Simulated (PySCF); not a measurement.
# C₄H₅BrO: runs on many settings, part 2 of 2

PySCF 2.14.0. Atoms count from 0. Earlier steps stand in the parts before.

## 4. Ultraviolet spectrum: revPBE/def2-SVPD

Job settings and geometry (Å):

```
{"job": {"kind": "uv", "xc": "revPBE", "basis": "def2-SVPD", "nstates": 12, "ntriplets": 2, "tda": false}, "charge": 0, "multiplicity": 1}
C     -2.336733     0.315939     0.146598
C     -1.079413     0.589721    -0.157367
O     -0.072476    -0.272466     0.144065
C      1.187307     0.057269    -0.187308
C      2.223435    -0.732646     0.073924
Br     2.012979    -2.396130     0.938428
H     -2.600867    -0.600085     0.642595
H     -3.123077     1.003841    -0.096266
H     -0.780625     1.506476    -0.657576
H      1.340704     1.010798    -0.686864
H      3.234190    -0.480045    -0.186191
```

Method: TDDFT revPBE/def2-SVPD, vertical, gas phase, core orbitals frozen in the response.

The program printed:

```text
coarse grid: 45592 points
cycle   1  E = -2803.9284145851  dE = -3.421e-01  |g| = 5.788e-01  |ddm| = 6.879e+00
cycle   2  E = -2803.7758410566  dE =  1.526e-01  |g| = 9.994e-01  |ddm| = 1.988e+00
cycle   3  E = -2803.9943906743  dE = -2.185e-01  |g| = 1.775e-01  |ddm| = 1.242e+00
cycle   4  E = -2803.9999781713  dE = -5.587e-03  |g| = 7.704e-02  |ddm| = 3.608e-01
cycle   5  E = -2804.0011849530  dE = -1.207e-03  |g| = 3.385e-02  |ddm| = 1.620e-01
cycle   6  E = -2804.0014657557  dE = -2.808e-04  |g| = 1.136e-02  |ddm| = 5.840e-02
cycle   7  E = -2804.0015001494  dE = -3.439e-05  |g| = 4.353e-03  |ddm| = 2.424e-02
cycle   8  E = -2804.0015050440  dE = -4.895e-06  |g| = 1.065e-03  |ddm| = 7.201e-03
final grid: 95976 points
cycle   9  E = -2804.0014714590  dE =  1.094e-06  |g| = 2.346e-03  |ddm| = 1.124e-02
cycle  10  E = -2804.0014639827  dE =  7.476e-06  |g| = 5.807e-03  |ddm| = 1.024e-02
cycle  11  E = -2804.0014728615  dE = -8.879e-06  |g| = 4.819e-04  |ddm| = 7.183e-03
cycle  12  E = -2804.0014729253  dE = -6.377e-08  |g| = 1.466e-04  |ddm| = 9.607e-04
cycle  13  E = -2804.0014729309  dE = -5.619e-09  |g| = 2.807e-05  |ddm| = 2.285e-04
cycle  14  E = -2804.0014729311  dE = -1.910e-10  |g| = 6.382e-06  |ddm| = 4.750e-05
converged SCF energy = -2804.0014729311

Static polarisability (au): isotropic 83.340, principal 53.117 78.784 118.119

Singlet excitations
state   eV       nm        f      main configurations
  1   4.6285    267.9   0.00004   H->L+1 0.99
  2   5.0236    246.8   0.22295   H->L 0.64, H->L+2 0.24
  3   5.3643    231.1   0.15366   H->L+2 0.54, H->L 0.26, H-1->L 0.15
  4   5.4721    226.6   0.00703   H->L+3 1.00
  5   5.8002    213.8   0.00008   H-2->L 0.99
  6   5.9353    208.9   0.00015   H-1->L+1 0.70, H->L+4 0.28
  7   5.9552    208.2   0.01203   H->L+4 0.72, H-1->L+1 0.27
  8   6.0724    204.2   0.00106   H->L+5 0.99
  9   6.2123    199.6   0.00727   H-2->L+1 0.97
 10   6.2764    197.5   0.00001   H-2->L+2 1.00
 11   6.3470    195.3   0.06848   H-1->L 0.49, H-1->L+2 0.30
 12   6.6972    185.1   0.00139   H->L+6 1.00

Triplet excitations (Tamm-Dancoff, eV): 3.7766 4.2522
```

Run time: 25 s. Hardware: 1 thread of Arm Neoverse V2, shared host.

In short: HOMO -5.38 eV, LUMO -1.04 eV; lowest singlet 4.63 eV.

## 5. NMR shieldings: wB97X-D/STO-3G

Settings changed since step 4:

```diff
@@ -1,2 +1,2 @@
-{"job": {"kind": "uv", "xc": "revPBE", "basis": "def2-SVPD", "nstates": 12, "ntriplets": 2, "tda": false}, "charge": 0, "multiplicity": 1}
+{"job": {"kind": "nmr", "xc": "wB97X-D", "basis": "STO-3G", "pop": false, "scf": {"conv": 0.001, "max_cycle": 66}}, "charge": 0, "multiplicity": 1}
 C     -2.336733     0.315939     0.146598
```

Level: GIAO wB97X-D/STO-3G NMR shielding, non-relativistic, gas phase.

The program printed:

```text
final grid: 95976 points
cycle   1  E = -2773.5598772231  dE = -2.313e+00  |g| = 5.379e-01  |ddm| = 4.480e+00
cycle   2  E = -2773.6423508269  dE = -8.247e-02  |g| = 4.039e-01  |ddm| = 1.414e+00
cycle   3  E = -2773.6880224631  dE = -4.567e-02  |g| = 4.021e-02  |ddm| = 5.137e-01
cycle   4  E = -2773.6885597220  dE = -5.373e-04  |g| = 1.649e-02  |ddm| = 7.519e-02
converged SCF energy = -2773.6885597220

GIAO shielding tensors (ppm)
atom      isotropic    diamagn.    paramagn.     s11        s22        s33       span
  0 C      148.772     253.381    -104.609     70.400    156.676    219.239    148.839
  1 C      113.272     255.137    -141.864     46.521    135.779    157.517    110.995
  2 O      257.429     377.955    -120.526    146.333    241.963    383.992    237.659
  3 C      116.225     255.290    -139.065     46.070    141.300    161.306    115.236
  4 C      143.079     254.441    -111.362     77.315    155.386    196.537    119.222
  5 Br    2672.155    3096.273    -424.118   2388.878   2683.284   2944.304    555.425
  6 H       28.220      31.512      -3.292     25.493     26.075     33.093      7.600
  7 H       28.390      30.276      -1.886     26.610     26.743     31.817      5.207
  8 H       27.559      32.670      -5.111     24.979     28.023     29.674      4.694
  9 H       27.499      32.729      -5.230     24.917     27.031     30.550      5.632
 10 H       28.385      29.543      -1.158     23.999     28.608     32.546      8.547
```

Run time: 3.1 s. Hardware: 1 thread of Arm Neoverse V2, shared host.

A normal end doesn't make this result sound: the SCF threshold of 0.001 Eh is far too loose; the basis STO-3G is minimal. Its shieldings differ from those of step 2 (PBE0/pcSseg-1) by up to 449 ppm (Br5).

## 6. Nuclear shieldings: PBE0/pcSseg-1

Settings changed since step 5:

```diff
@@ -1,2 +1,2 @@
-{"job": {"kind": "nmr", "xc": "wB97X-D", "basis": "STO-3G", "pop": false, "scf": {"conv": 0.001, "max_cycle": 66}}, "charge": 0, "multiplicity": 1}
+{"job": {"kind": "nmr", "xc": "PBE0", "basis": "pcSseg-1", "pop": false, "scf": {"conv": 1e-07}}, "charge": 0, "multiplicity": 1}
 C     -2.336733     0.315939     0.146598
```

Method: GIAO PBE0/pcSseg-1 NMR shielding, non-relativistic, gas phase.

The program printed:

```text
final grid: 95976 points
cycle   1  E = -2803.8236769433  dE = -3.076e-01  |g| = 8.321e-01  |ddm| = 3.167e+00
cycle   2  E = -2803.7944244848  dE =  2.925e-02  |g| = 7.198e-01  |ddm| = 8.826e-01
cycle   3  E = -2803.8702411537  dE = -7.582e-02  |g| = 2.421e-01  |ddm| = 6.266e-01
cycle   4  E = -2803.8808080125  dE = -1.057e-02  |g| = 4.919e-02  |ddm| = 1.580e-01
cycle   5  E = -2803.8810959742  dE = -2.880e-04  |g| = 1.959e-02  |ddm| = 4.546e-02
cycle   6  E = -2803.8811858932  dE = -8.992e-05  |g| = 4.793e-03  |ddm| = 1.827e-02
cycle   7  E = -2803.8811911453  dE = -5.252e-06  |g| = 1.173e-03  |ddm| = 5.488e-03
cycle   8  E = -2803.8811914312  dE = -2.859e-07  |g| = 5.559e-04  |ddm| = 1.598e-03
cycle   9  E = -2803.8811915096  dE = -7.844e-08  |g| = 7.190e-05  |ddm| = 4.833e-04
converged SCF energy = -2803.8811915096

GIAO shielding tensors (ppm)
atom      isotropic    diamagn.    paramagn.     s11        s22        s33       span
  0 C       87.947     254.538    -166.591    -14.015    111.544    166.311    180.326
  1 C       30.237     253.152    -222.915    -70.459     72.111     89.059    159.519
  2 O      135.328     398.084    -262.757     56.530     85.958    263.495    206.965
  3 C       33.443     251.408    -217.965    -66.141     73.866     92.605    158.747
  4 C       81.608     253.878    -172.271      4.829    105.346    134.648    129.819
  5 Br    2223.535    3122.267    -898.732   1667.854   2203.121   2799.631   1131.777
  6 H       26.629      30.773      -4.145     24.438     24.689     30.759      6.321
  7 H       27.145      28.522      -1.377     25.279     26.099     30.057      4.777
  8 H       25.096      30.806      -5.710     22.809     24.348     28.133      5.324
  9 H       24.841      30.647      -5.806     22.697     23.849     27.977      5.280
 10 H       26.387      29.104      -2.717     21.142     25.982     32.037     10.895
```

It took 10 s on 1 thread of Arm Neoverse V2, shared host.

Key values: δ C1 156.7, C3 153.5, C4 105.3, C0 99.0, H9 6.88, H8 6.62 ppm.

## 7. Comparing the runs: electronic excitations

Excitations and ground-state properties, with basis size and wall time:

| run | lowest singlet (eV) | brightest (eV) | f | gap (eV) | α (Å³) | μ (D) | functions | time |
| --- | --- | --- | --- | --- | --- | --- | --- | --- |
| PBE0/def2-SVPD | 5.20 | 5.79 | 0.488 | 6.42 | 11.87 | 2.65 | 184 | 22 s |
| revPBE/def2-SVPD | 4.63 | 5.02 | 0.223 | 4.35 | 12.35 | 2.48 | 184 | 25 s |

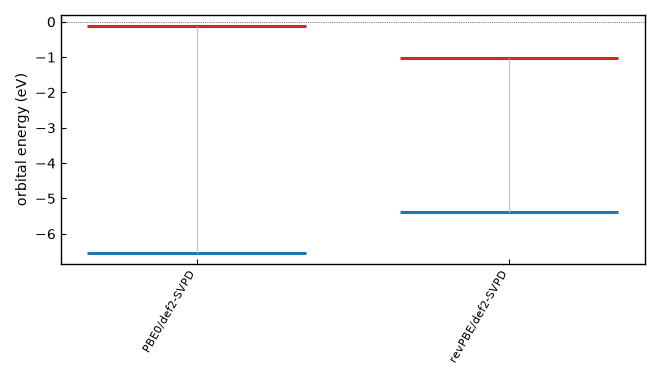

HOMO (blue) and LUMO (red) run by run.

## 8. Outcome

The summary covers parts 1 to 2.

```
                                quantity                                            value
  13C shifts against TMS (PBE0/pcSseg-1)                    156.7, 153.5, 105.3, 99.0 ppm
   1H shifts against TMS (PBE0/pcSseg-1)                 6.88, 6.62, 5.33, 5.09, 4.57 ppm
  17O shifts against H2O (PBE0/pcSseg-1)                                        200.7 ppm
 79Br shifts against HBr (PBE0/pcSseg-1)                                          399 ppm
   surface potential, least and greatest                               -1.10 V and 1.53 V
         lowest singlet (PBE0/def2-SVPD)                      5.20 eV (239 nm), f = 0.000
brightest single state of those computed                      state 2, 5.79 eV, f = 0.488
                          lowest triplet                                          3.88 eV
             range of the lowest singlet                                  4.63 to 5.20 eV
           property runs in this session  5, of which 0 failed and 1 gave unsound results
```

**Reading.** Single values in the summary come from the first run of each kind that ended normally (PBE0/pcSseg-1; PBE0/def2-SVPD), which need not be the best level. C4 stands next to heavy halogen, whose spin-orbit shielding this run leaves out, so the computed shift lies too far downfield, most of all for carbon beside Br or I. At PBE0/pcSseg-1: The widest tensor belongs to Br5: span 1132 ppm, with a paramagnetic part of -899 ppm. The first singlet state (HOMO→LUMO+1 0.95) lies at 5.20 eV and is dark; of the 6 states computed, the strongest absorption comes from state 2 at 5.79 eV. The lowest triplet lies 1.31 eV below the lowest singlet (triplets in Tamm-Dancoff, singlets in full TDDFT). The lowest singlet runs from 4.63 eV (revPBE/def2-SVPD) to 5.20 eV (PBE0/def2-SVPD), while the orbital gap spans 4.35 to 6.42 eV: the excitation energy moves far less from run to run than the orbital gap does. The lowest state need not be the same one in every run. The runs solved for a few states only, so the brightest column depends on that window. Spin-orbit coupling is left out, which matters for shieldings and couplings at and beside the heavy atoms.
